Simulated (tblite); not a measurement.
## Geometry relaxation, with input and output: C$_{3}$H$_{7}$N$_{3}$OSi$_{2}$ (part 1 of 2)

C$_{3}$H$_{7}$N$_{3}$OSi$_{2}$, computed with GFN2-xTB geometry optimisation, gas phase (tblite 0.8.0).

It belongs to a series of runs on one base structure; here: C replaced by Si.

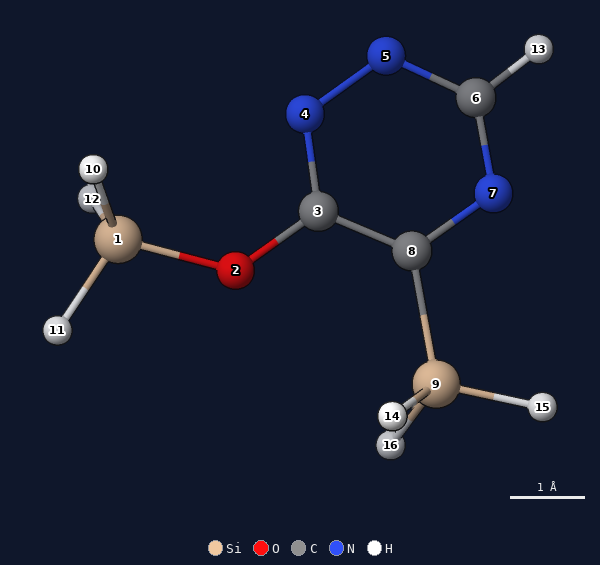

**Figure 1.** The starting structure (ball-and-stick view, seen at a tilt; atoms are numbered from 1 in the order of the input).

**Key numbers**

```json
{"quantity": "outcome", "value": "converged"}
{"quantity": "total energy", "value": "−716.0810 eV"}
{"quantity": "hardware", "value": "1 CPU thread, shared host"}
{"quantity": "wall time", "value": "0.54 s"}
{"quantity": "peak memory", "value": "0.18 GiB"}
```

**Input**
```
{"job": {"kind": "relax", "xc": "GFN2-xTB", "basis": "xTB"}, "charge": 0, "multiplicity": 1}
Si    -1.704200     2.302300     0.288400
O     -1.100800     0.775900     0.151600
C      0.211000     0.362000    -0.011800
N      1.167900     1.311700    -0.114300
N      2.456000     0.910200    -0.273200
C      2.719400    -0.405400    -0.360200
N      1.812600    -1.383900    -0.278900
C      0.529200    -0.975200    -0.095500
Si    -0.732500    -2.333600     0.015400
H     -1.149000     2.993400     1.478700
H     -3.186200     2.209300     0.469400
H     -1.453600     3.071200    -0.950500
H      3.754500    -0.688500    -0.487000
H     -1.447700    -2.273600     1.316100
H     -0.129900    -3.674000    -0.105100
H     -1.754400    -2.193200    -1.054400
```

The first line tells a small driver script what to run in tblite; the rest is the geometry in Å.

Run as:
```bash
OMP_NUM_THREADS=1 python <driver script> task.json out
```

**The program's output**
```
step      E/eV     max force
  0    -715.61579    2.714
  1    -715.86503    0.836
  2    -715.90474    0.570
  3    -715.93588    0.478
  4    -715.96139    0.426
  5    -715.98359    0.385
  6    -715.99838    0.459
  7    -716.01747    0.427
  8    -716.03397    0.340
  9    -716.04486    0.260
 10    -716.05219    0.217
 11    -716.05741    0.162
 12    -716.06056    0.139
 13    -716.06238    0.082
 14    -716.06363    0.108
 15    -716.06507    0.125
 16    -716.06687    0.150
 17    -716.06860    0.129
 18    -716.06976    0.098
 19    -716.07043    0.072
 20    -716.07095    0.060
 21    -716.07164    0.089
 22    -716.07265    0.106
 23    -716.07392    0.139
 24    -716.07520    0.130
 25    -716.07631    0.092
 26    -716.07725    0.087
 27    -716.07810    0.074
 28    -716.07875    0.057
 29    -716.07919    0.047
 30    -716.07958    0.044
 31    -716.07996    0.045
 32    -716.08027    0.043
 33    -716.08046    0.028
 34    -716.08059    0.028
 35    -716.08074    0.033
 36    -716.08089    0.031
 37    -716.08097    0.018
 38    -716.08100    0.008
```

**Trajectory as extended XYZ (Å, eV, eV/Å), 30 of the 39 frames kept, from step=0 to step=38**
```
16
Properties=species:S:1:pos:R:3:forces:R:3 step=0 energy=-715.61579
Si   -1.7042    2.3023    0.2884   -0.2950   0.8530   0.0930
O    -1.1008    0.7759    0.1516    1.8360  -0.8620  -0.1850
C     0.2110    0.3620   -0.0118   -0.5490   2.6580   0.0130
N     1.1679    1.3117   -0.1143    1.2570  -1.6710  -0.0800
N     2.4560    0.9102   -0.2732   -2.0060  -0.6980   0.1010
C     2.7194   -0.4054   -0.3602   -0.9180   1.0180   0.2770
N     1.8126   -1.3839   -0.2789   -0.9470   1.4060   0.1520
C     0.5292   -0.9752   -0.0955    1.5270  -1.4170  -0.2500
Si   -0.7325   -2.3336    0.0154   -1.2730  -1.0080   0.1380
H    -1.1490    2.9934    1.4787   -0.0190  -0.3070  -0.3560
H    -3.1862    2.2093    0.4694    0.6780  -0.4130  -0.0930
H    -1.4536    3.0712   -0.9505    0.0760  -0.2720   0.2740
H     3.7545   -0.6885   -0.4870   -0.0550   0.0730  -0.0200
H    -1.4477   -2.2736    1.3161    0.2550   0.1390  -0.2640
H    -0.1299   -3.6740   -0.1051    0.1000   0.3770  -0.0060
H    -1.7544   -2.1932   -1.0544    0.3320   0.1230   0.2060
16
Properties=species:S:1:pos:R:3:forces:R:3 step=1 energy=-715.86503
Si   -1.7085    2.3145    0.2898    0.0180   0.1770   0.0100
O    -1.0746    0.7636    0.1489    0.5900   0.2510  -0.0100
C     0.2031    0.4000   -0.0116    0.4090  -0.5850  -0.1500
N     1.1859    1.2879   -0.1155   -0.4150   0.1230   0.1190
N     2.4274    0.9003   -0.2718    0.0170  -0.4950  -0.0780
C     2.7063   -0.3908   -0.3562    0.0650   0.4920   0.0890
N     1.7991   -1.3638   -0.2768    0.0650   0.2120  -0.0020
C     0.5510   -0.9954   -0.0991   -0.6870   0.4700   0.0810
Si   -0.7507   -2.3480    0.0173   -0.5660  -0.4680   0.0650
H    -1.1493    2.9891    1.4737    0.0370  -0.2230  -0.2180
H    -3.1765    2.2034    0.4680    0.5030  -0.4210  -0.0710
H    -1.4525    3.0673   -0.9466    0.0930  -0.1930   0.1510
H     3.7537   -0.6874   -0.4873   -0.5000   0.2330   0.0430
H    -1.4440   -2.2716    1.3123    0.1190   0.1260  -0.0740
H    -0.1285   -3.6686   -0.1051    0.1020   0.1810  -0.0120
H    -1.7497   -2.1914   -1.0515    0.1510   0.1220   0.0550
16
Properties=species:S:1:pos:R:3:forces:R:3 step=3 energy=-715.93588
Si   -1.7050    2.3204    0.2897    0.2970  -0.1880  -0.0610
O    -1.0490    0.7742    0.1486   -0.0290   0.2810   0.0430
C     0.2140    0.3894   -0.0167   -0.1280   0.0080   0.0080
N     1.1777    1.2872   -0.1117    0.1220   0.0600  -0.0020
N     2.4204    0.8945   -0.2736    0.0460   0.4220   0.0040
C     2.7031   -0.3800   -0.3521   -0.4030  -0.0160   0.0530
N     1.7916   -1.3508   -0.2751   -0.1680  -0.0980   0.0530
C     0.5344   -0.9912   -0.0981   -0.1910  -0.2870  -0.0280
Si   -0.7737   -2.3664    0.0200    0.0350   0.0610   0.0000
H    -1.1469    2.9794    1.4646    0.1170  -0.0690  -0.0040
H    -3.1543    2.1829    0.4648    0.2230  -0.4210  -0.0380
H    -1.4478    3.0590   -0.9406    0.1130  -0.0510  -0.0330
H     3.7345   -0.6771   -0.4857   -0.0650   0.1040   0.0000
H    -1.4395   -2.2658    1.3106   -0.0410   0.0960   0.1510
H    -0.1230   -3.6612   -0.1058    0.1400  -0.0070  -0.0210
H    -1.7441   -2.1856   -1.0503   -0.0670   0.1050  -0.1250
16
Properties=species:S:1:pos:R:3:forces:R:3 step=4 energy=-715.96139
Si   -1.6964    2.3191    0.2882    0.2910  -0.1670  -0.0640
O    -1.0365    0.7862    0.1495   -0.2270   0.0750   0.0420
C     0.2167    0.3841   -0.0191   -0.1810   0.2290   0.0560
N     1.1762    1.2883   -0.1097    0.1140   0.0070  -0.0280
N     2.4179    0.9015   -0.2745    0.0200   0.3840   0.0310
C     2.6921   -0.3749   -0.3488   -0.2870  -0.0560   0.0020
N     1.7838   -1.3464   -0.2729   -0.1980  -0.1810   0.0640
C     0.5215   -0.9958   -0.0983    0.0290  -0.2520  -0.0540
Si   -0.7847   -2.3744    0.0214    0.1670   0.1690  -0.0160
H    -1.1430    2.9728    1.4599    0.1590   0.0150   0.1040
H    -3.1376    2.1626    0.4623    0.1080  -0.4110  -0.0250
H    -1.4428    3.0535   -0.9383    0.1250   0.0270  -0.1290
H     3.7231   -0.6694   -0.4849   -0.0310   0.0590   0.0020
H    -1.4381   -2.2605    1.3132   -0.0890   0.0750   0.2010
H    -0.1169   -3.6575   -0.1067    0.1320  -0.0590  -0.0210
H    -1.7428   -2.1802   -1.0525   -0.1330   0.0860  -0.1650
16
Properties=species:S:1:pos:R:3:forces:R:3 step=5 energy=-715.98359
Si   -1.6828    2.3157    0.2856    0.1610   0.0060  -0.0330
O    -1.0279    0.7985    0.1510   -0.2640  -0.2420   0.0190
C     0.2176    0.3820   -0.0208   -0.1930   0.2510   0.0770
N     1.1747    1.2897   -0.1081    0.0150   0.0460  -0.0300
N     2.4159    0.9130   -0.2749   -0.0180   0.0420   0.0360
C     2.6781   -0.3698   -0.3457   -0.1630  -0.0010  -0.0310
N     1.7726   -1.3451   -0.2697   -0.0480  -0.1180   0.0410
C     0.5084   -1.0021   -0.0992    0.1250  -0.0010  -0.0400
Si   -0.7936   -2.3802    0.0225    0.1560   0.1840  -0.0170
H    -1.1359    2.9664    1.4572    0.1820   0.0780   0.1660
H    -3.1185    2.1339    0.4592    0.0520  -0.3810  -0.0200
H    -1.4352    3.0486   -0.9385    0.1320   0.0860  -0.1890
H     3.7095   -0.6602   -0.4838   -0.0090   0.0040   0.0050
H    -1.4383   -2.2537    1.3194   -0.0890   0.0470   0.1610
H    -0.1084   -3.6547   -0.1079    0.0930  -0.0550  -0.0140
H    -1.7438   -2.1731   -1.0578   -0.1310   0.0540  -0.1320
16
Properties=species:S:1:pos:R:3:forces:R:3 step=7 energy=-716.01747
Si   -1.6566    2.3155    0.2809   -0.0780   0.2070   0.0330
O    -1.0306    0.7985    0.1540   -0.1990  -0.3780  -0.0080
C     0.2113    0.3881   -0.0195    0.0000   0.0050   0.0150
N     1.1686    1.2975   -0.1065   -0.2080   0.1040   0.0240
N     2.4102    0.9259   -0.2736   -0.1800  -0.3180   0.0120
C     2.6536   -0.3627   -0.3434    0.1800   0.0080  -0.0340
N     1.7564   -1.3474   -0.2632    0.1230   0.0850  -0.0300
C     0.4946   -1.0040   -0.1019    0.0810   0.3110   0.0390
Si   -0.8006   -2.3792    0.0236   -0.0550   0.0650   0.0020
H    -1.1143    2.9618    1.4624    0.1390   0.0660   0.0710
H    -3.0860    2.0688    0.4532    0.0950  -0.2510  -0.0250
H    -1.4159    3.0465   -0.9498    0.1180   0.0650  -0.1030
H     3.6874   -0.6467   -0.4817    0.0030  -0.0550   0.0060
H    -1.4427   -2.2414    1.3354    0.0070  -0.0040  -0.0780
H    -0.0915   -3.6520   -0.1103   -0.0380   0.1050   0.0100
H    -1.7515   -2.1601   -1.0711    0.0120  -0.0140   0.0660
16
Properties=species:S:1:pos:R:3:forces:R:3 step=8 energy=-716.03397
Si   -1.6436    2.3195    0.2790   -0.1250   0.1260   0.0430
O    -1.0399    0.7884    0.1557   -0.1160  -0.1990  -0.0150
C     0.2061    0.3934   -0.0178    0.0030  -0.1110  -0.0140
N     1.1615    1.3043   -0.1055   -0.2340   0.0700   0.0450
N     2.4029    0.9273   -0.2723   -0.2100  -0.2670  -0.0050
C     2.6438   -0.3604   -0.3433    0.2420   0.0120  -0.0100
N     1.7504   -1.3479   -0.2604    0.1240   0.1280  -0.0600
C     0.4910   -0.9990   -0.1026    0.0240   0.2610   0.0740
Si   -0.8033   -2.3750    0.0239   -0.1150   0.0250   0.0090
H    -1.0989    2.9618    1.4681    0.0930   0.0260  -0.0330
H    -3.0673    2.0274    0.4495    0.1250  -0.1450  -0.0260
H    -1.4023    3.0477   -0.9594    0.1000   0.0150   0.0040
H     3.6772   -0.6415   -0.4806    0.0580  -0.0730  -0.0030
H    -1.4456   -2.2350    1.3429    0.0530  -0.0240  -0.1890
H    -0.0834   -3.6486   -0.1114   -0.1060   0.1980   0.0220
H    -1.7562   -2.1535   -1.0773    0.0830  -0.0400   0.1590
16
Properties=species:S:1:pos:R:3:forces:R:3 step=9 energy=-716.04486
Si   -1.6369    2.3233    0.2784   -0.0900   0.0010   0.0290
O    -1.0496    0.7782    0.1565   -0.0370  -0.0050  -0.0170
C     0.2011    0.3965   -0.0165   -0.0560  -0.1260  -0.0140
N     1.1537    1.3095   -0.1043   -0.1840  -0.0100   0.0410
N     2.3943    0.9253   -0.2714   -0.1490  -0.0850  -0.0120
C     2.6410   -0.3594   -0.3435    0.1530   0.0120   0.0130
N     1.7482   -1.3467   -0.2596    0.0820   0.1010  -0.0620
C     0.4905   -0.9927   -0.1020   -0.0170   0.0910   0.0750
Si   -0.8056   -2.3703    0.0241   -0.0820   0.0360   0.0070
H    -1.0868    2.9627    1.4717    0.0560  -0.0090  -0.1080
H    -3.0536    1.9979    0.4468    0.1080  -0.0680  -0.0210
H    -1.3916    3.0491   -0.9660    0.0810  -0.0280   0.0900
H     3.6728   -0.6398   -0.4800    0.1110  -0.0650  -0.0120
H    -1.4469   -2.2314    1.3447    0.0580  -0.0270  -0.2060
H    -0.0800   -3.6431   -0.1117   -0.1280   0.2250   0.0250
H    -1.7583   -2.1501   -1.0787    0.0930  -0.0440   0.1750
16
Properties=species:S:1:pos:R:3:forces:R:3 step=10 energy=-716.05219
Si   -1.6348    2.3252    0.2785   -0.0170  -0.0800   0.0060
O    -1.0567    0.7717    0.1566   -0.0120   0.1030  -0.0130
C     0.1963    0.3970   -0.0157   -0.0910  -0.0960   0.0010
N     1.1462    1.3119   -0.1030   -0.0850  -0.0760   0.0160
N     2.3865    0.9229   -0.2709   -0.0640   0.0850  -0.0050
C     2.6420   -0.3590   -0.3435    0.0450   0.0280   0.0160
N     1.7485   -1.3445   -0.2604    0.0100   0.0360  -0.0390
C     0.4910   -0.9881   -0.1003   -0.0140  -0.0720   0.0490
Si   -0.8076   -2.3662    0.0243   -0.0030   0.0690   0.0000
H    -1.0787    2.9634    1.4719    0.0350  -0.0250  -0.1370
H    -3.0444    1.9800    0.4448    0.0500  -0.0290  -0.0110
H    -1.3839    3.0497   -0.9682    0.0660  -0.0490   0.1300
H     3.6733   -0.6405   -0.4799    0.1090  -0.0320  -0.0120
H    -1.4467   -2.2300    1.3418    0.0270  -0.0180  -0.1470
H    -0.0808   -3.6356   -0.1113   -0.1090   0.1870   0.0210
H    -1.7579   -2.1492   -1.0762    0.0530  -0.0300   0.1270
16
Properties=species:S:1:pos:R:3:forces:R:3 step=12 energy=-716.06056
Si   -1.6327    2.3238    0.2788    0.0380  -0.0850  -0.0120
O    -1.0642    0.7690    0.1561   -0.0080   0.0220  -0.0080
C     0.1874    0.3930   -0.0146   -0.0410  -0.0260   0.0250
N     1.1344    1.3100   -0.1012    0.0350  -0.0800  -0.0260
N     2.3758    0.9245   -0.2706    0.0460   0.1300   0.0150
C     2.6444   -0.3559   -0.3428   -0.0600   0.0420  -0.0050
N     1.7493   -1.3403   -0.2627   -0.0080  -0.0200   0.0050
C     0.4908   -0.9870   -0.0965    0.0340  -0.1210  -0.0110
Si   -0.8097   -2.3584    0.0245    0.0690   0.0810  -0.0060
H    -1.0681    2.9627    1.4649    0.0340  -0.0090  -0.0910
H    -3.0325    1.9590    0.4423   -0.0550   0.0010   0.0050
H    -1.3720    3.0477   -0.9637    0.0520  -0.0270   0.0890
H     3.6777   -0.6418   -0.4803   -0.0040   0.0470   0.0020
H    -1.4459   -2.2291    1.3327   -0.0550   0.0090   0.0230
H    -0.0865   -3.6191   -0.1101   -0.0200   0.0250   0.0020
H    -1.7558   -2.1492   -1.0682   -0.0580   0.0100  -0.0090
16
Properties=species:S:1:pos:R:3:forces:R:3 step=13 energy=-716.06238
Si   -1.6312    2.3218    0.2786    0.0020  -0.0580  -0.0030
O    -1.0655    0.7692    0.1557    0.0030  -0.0620  -0.0080
C     0.1848    0.3905   -0.0140    0.0160  -0.0150   0.0170
N     1.1317    1.3078   -0.1012    0.0230  -0.0340  -0.0220
N     2.3742    0.9274   -0.2702    0.0340   0.0530   0.0150
C     2.6437   -0.3537   -0.3426   -0.0340   0.0350  -0.0100
N     1.7494   -1.3393   -0.2632    0.0290  -0.0040   0.0060
C     0.4906   -0.9890   -0.0956    0.0420  -0.0440  -0.0170
Si   -0.8094   -2.3551    0.0244    0.0210   0.0420  -0.0010
H    -1.0646    2.9620    1.4607    0.0410   0.0030  -0.0560
H    -3.0302    1.9531    0.4417   -0.0590   0.0130   0.0070
H    -1.3677    3.0462   -0.9603    0.0520  -0.0070   0.0490
H     3.6780   -0.6407   -0.4803   -0.0410   0.0640   0.0060
H    -1.4468   -2.2285    1.3308   -0.0640   0.0170   0.0490
H    -0.0882   -3.6141   -0.1097    0.0050  -0.0230  -0.0030
H    -1.7564   -2.1488   -1.0663   -0.0700   0.0200  -0.0290
16
Properties=species:S:1:pos:R:3:forces:R:3 step=14 energy=-716.06363
Si   -1.6304    2.3193    0.2785   -0.0280  -0.0410   0.0050
O    -1.0662    0.7680    0.1554    0.0130  -0.1070  -0.0060
C     0.1836    0.3885   -0.0133    0.0510  -0.0190   0.0020
N     1.1302    1.3060   -0.1015    0.0040   0.0210  -0.0110
N     2.3738    0.9301   -0.2697    0.0030  -0.0130   0.0100
C     2.6428   -0.3516   -0.3427    0.0090   0.0330  -0.0080
N     1.7502   -1.3388   -0.2634    0.0440   0.0070   0.0020
C     0.4912   -0.9908   -0.0954    0.0430   0.0190  -0.0130
Si   -0.8090   -2.3523    0.0244   -0.0370  -0.0040   0.0060
H    -1.0615    2.9616    1.4570    0.0440   0.0080  -0.0310
H    -3.0297    1.9496    0.4414   -0.0470   0.0210   0.0060
H    -1.3639    3.0452   -0.9572    0.0500   0.0040   0.0190
H     3.6773   -0.6387   -0.4802   -0.0440   0.0670   0.0060
H    -1.4486   -2.2277    1.3305   -0.0560   0.0200   0.0410
H    -0.0892   -3.6113   -0.1095    0.0120  -0.0380  -0.0040
H    -1.7582   -2.1481   -1.0656   -0.0600   0.0230  -0.0230
16
Properties=species:S:1:pos:R:3:forces:R:3 step=16 energy=-716.06687
Si   -1.6302    2.3095    0.2784   -0.0380  -0.0250   0.0090
O    -1.0682    0.7576    0.1541    0.0180  -0.1040   0.0060
C     0.1835    0.3827   -0.0117    0.0670  -0.0020  -0.0350
N     1.1262    1.3036   -0.1029   -0.0420   0.1110   0.0270
N     2.3722    0.9365   -0.2679   -0.0540  -0.0730  -0.0110
C     2.6415   -0.3447   -0.3433    0.0650   0.0100   0.0110
N     1.7553   -1.3371   -0.2642    0.0420   0.0100  -0.0130
C     0.4957   -0.9947   -0.0953    0.0040   0.0660   0.0060
Si   -0.8108   -2.3456    0.0248   -0.1200  -0.0890   0.0160
H    -1.0505    2.9612    1.4455    0.0310  -0.0100   0.0080
H    -3.0318    1.9423    0.4411   -0.0060   0.0310   0.0030
H    -1.3505    3.0430   -0.9483    0.0310  -0.0010  -0.0260
H     3.6747   -0.6295   -0.4796    0.0340   0.0510  -0.0060
H    -1.4568   -2.2245    1.3317   -0.0180   0.0250  -0.0100
H    -0.0916   -3.6063   -0.1092   -0.0040  -0.0270  -0.0020
H    -1.7663   -2.1450   -1.0646   -0.0100   0.0260   0.0170
16
Properties=species:S:1:pos:R:3:forces:R:3 step=17 energy=-716.06860
Si   -1.6308    2.3024    0.2785   -0.0060  -0.0190   0.0020
O    -1.0694    0.7486    0.1535    0.0060  -0.0510   0.0140
C     0.1845    0.3797   -0.0113    0.0340   0.0190  -0.0400
N     1.1232    1.3044   -0.1032   -0.0470   0.0970   0.0370
N     2.3700    0.9395   -0.2670   -0.0520  -0.0420  -0.0180
C     2.6419   -0.3405   -0.3434    0.0510  -0.0080   0.0190
N     1.7594   -1.3361   -0.2649    0.0200   0.0000  -0.0130
C     0.4993   -0.9963   -0.0953   -0.0220   0.0340   0.0090
Si   -0.8142   -2.3431    0.0254   -0.0950  -0.0860   0.0130
H    -1.0429    2.9608    1.4386    0.0150  -0.0320   0.0180
H    -3.0338    1.9390    0.4410    0.0120   0.0310   0.0010
H    -1.3415    3.0416   -0.9433    0.0120  -0.0210  -0.0320
H     3.6744   -0.6225   -0.4795    0.0830   0.0420  -0.0120
H    -1.4626   -2.2220    1.3323   -0.0020   0.0260  -0.0280
H    -0.0933   -3.6040   -0.1091   -0.0200  -0.0160   0.0010
H    -1.7718   -2.1425   -1.0637    0.0110   0.0270   0.0300
16
Properties=species:S:1:pos:R:3:forces:R:3 step=18 energy=-716.06976
Si   -1.6312    2.2971    0.2786    0.0250  -0.0120  -0.0070
O    -1.0701    0.7416    0.1533   -0.0100   0.0000   0.0170
C     0.1856    0.3782   -0.0118   -0.0150   0.0160  -0.0280
N     1.1205    1.3064   -0.1028   -0.0210   0.0460   0.0290
N     2.3677    0.9412   -0.2667   -0.0310   0.0000  -0.0160
C     2.6428   -0.3378   -0.3432    0.0250  -0.0060   0.0150
N     1.7625   -1.3355   -0.2656   -0.0150  -0.0100  -0.0020
C     0.5015   -0.9973   -0.0952   -0.0180  -0.0030   0.0010
Si   -0.8180   -2.3427    0.0260   -0.0340  -0.0480   0.0060
H    -1.0374    2.9599    1.4341    0.0020  -0.0500   0.0200
H    -3.0351    1.9374    0.4411    0.0210   0.0280   0.0010
H    -1.3351    3.0402   -0.9404   -0.0020  -0.0390  -0.0280
H     3.6758   -0.6169   -0.4796    0.0880   0.0410  -0.0120
H    -1.4667   -2.2197    1.3324    0.0010   0.0260  -0.0260
H    -0.0949   -3.6028   -0.1090   -0.0300  -0.0130   0.0030
H    -1.7755   -2.1402   -1.0626    0.0140   0.0270   0.0280
```

Hardware used: one thread of Arm Neoverse N1. The machine was shared with other jobs.
